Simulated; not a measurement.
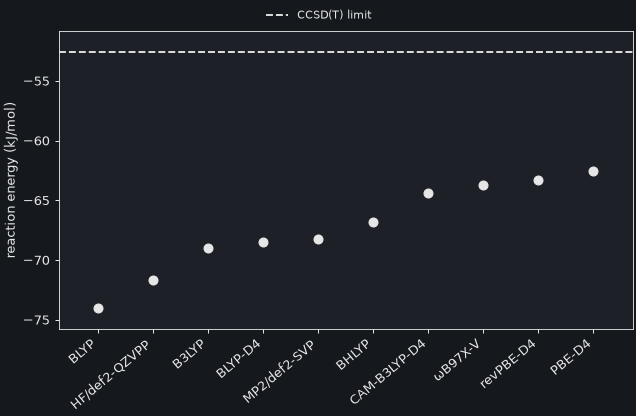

Electronic reaction energy of CH₆InNO ([CH3][In]([NH2])[OH]) + HF (F) → CH₄FInO ([CH3][In]([OH])[F]) + NH₃ (N) (SMILES in brackets) at several levels (functionals in def2-TZVPP unless a basis is named), isolated molecules at PBE0-D4 triple-zeta geometries, minima by their frequencies, no zero-point or thermal terms. The line is frozen-core CCSD(T) at the basis limit (MP2 extrapolated from triple and quadruple zeta, plus CCSD(T) less MP2 in a smaller set). No dispersion term is added to BLYP, B3LYP and BHLYP. The distance of MP2/def2-SVP to the limit includes basis error. Core potentials past Kr.

Question: What do zero-point energy and temperature add?

Answer: Zero-point change 5.4 kJ/mol; at 298.15 K and 1 bar the CCSD(T) limit plus thermal terms gives an enthalpy of reaction of −48.4 and a free energy of −50.3 kJ/mol (harmonic PBE0-D4 modes, ideal gas).

Question: What range do the values span, the line included?

Answer: From −74.0 kJ/mol (BLYP) to −52.6 kJ/mol (CCSD(T) limit).

Note: outer-core shells are correlated without core-valence functions, which makes the correlated values less sure; spin-orbit coupling is left out, and with In it can shift these values.
